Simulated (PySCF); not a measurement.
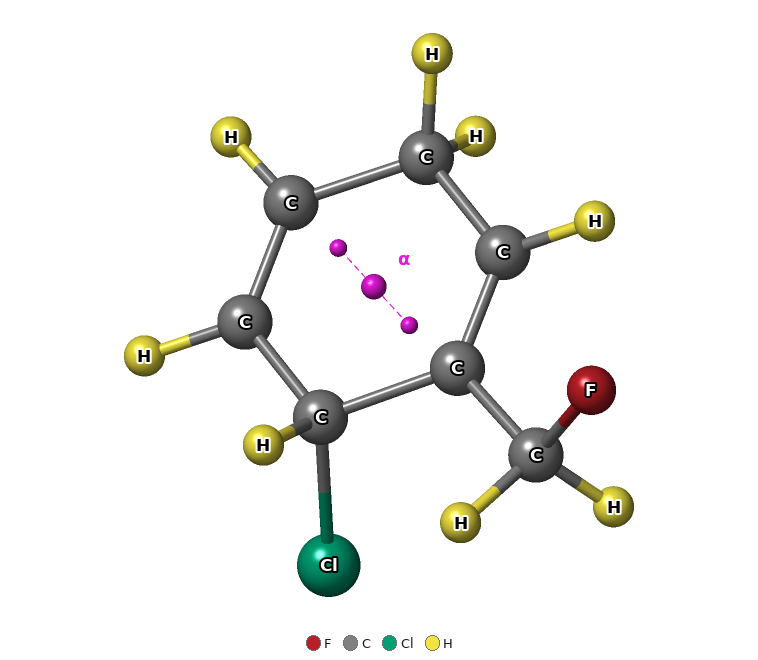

The small points mark where nucleus-independent chemical shifts (NICS) were computed: at the centre of each lettered ring and 1 Å above and below it. Geometry: a frame of a GFN2-xTB molecular-dynamics simulation, not a minimum. Level of theory: GIAO PBE0/pcSseg-1 NMR shielding, non-relativistic, gas phase (PySCF 2.14.0).

Give NICS(0), NICS(1) and the out-of-plane component NICS(1)zz for each ring (means of the two sides).

| ring | members | NICS(0) | NICS(1) | NICS(1)zz |
| --- | --- | --- | --- | --- |
| α | C6 | 1.2 | −1.6 | 1.2 |

Values in ppm.

> What do the values say about the ring currents?

Ring α: weak, as in a non-aromatic ring. NICS is one index among several.

Time and hardware: the PBE0/pcSseg-1 NMR shielding run behind this (17 atoms in its input) took 95 s (wall time) on one thread (processor not recorded).
